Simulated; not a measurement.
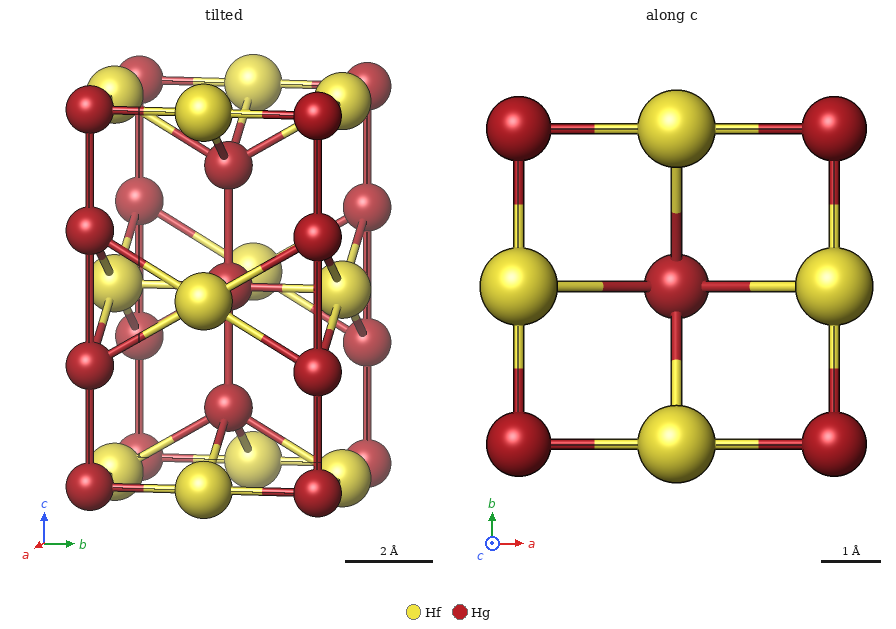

Ball-and-stick drawing of the structure, looking slightly off an axis and along the c axis. The lines enclose the conventional unit cell; boundary atoms appear with their images. Cell: a = 5.40 Å, b = 5.40 Å, c = 8.82 Å, α = 90.00°, β = 90.00°, γ = 90.00°.

It goes back to a random cell made by a generator, so it need not be a real form of the compound. Earlier steps of the study, as a rule a relaxation of our own, may have changed the cell and positions, so they can lie some per cent off the listed ones. An electronic-structure calculation with the program was run on it.

**In words:**

The material is Hf$_{2}$Hg$_{3}$. The structure has I4/mmm (No. 139) symmetry and a body-centred tetragonal lattice. One cell contains 4 Hf, 6 Hg, 10 atoms in all. Coordination numbers (contacts within bonding distance): Hf 6 and Hg 6. Not all metal-metal contacts are counted.

Level of theory and settings: unnamed code, DFT PBE, scalar-relativistic, plane waves, PAW, E_cut = 420 eV, k-points about 0.16 Å⁻¹ apart, Gaussian smearing of 0.1 eV, no spin polarisation.

**What is the electronic character?**

A metal: bands cross the Fermi level.

**Give the Bader charge of each element.**

Hf +1.39 e; Hg -1.33 to -0.72 e.

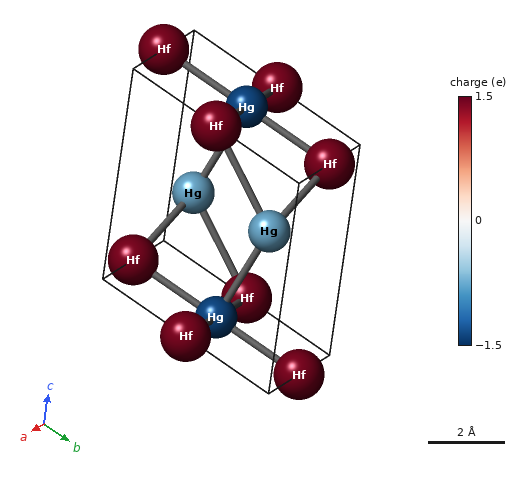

The atoms coloured by those charges. The run's cell of 5 atoms is drawn in a reduced setting, so axes and origin can differ from the first picture.

**Do the forces and the stress vanish for this geometry?**

Yes. All forces vanish to within 0.01 eV/Å. The pressure is 0.0 GPa, close to zero.

Run time: the PBE single point behind this (5 atoms in its input) needed 2.5 min of wall time on one thread of Intel Xeon at 2.8 GHz (Skylake/Cascade Lake), with a peak memory of 1.2 GiB. Command: `dft run input.yaml --threads 1 --pin off --max-ram 2560MiB --backend cpu --events-out ev --progress --plain --runs-dir out`. The host was shared, so the time is rough. The program was a development build.
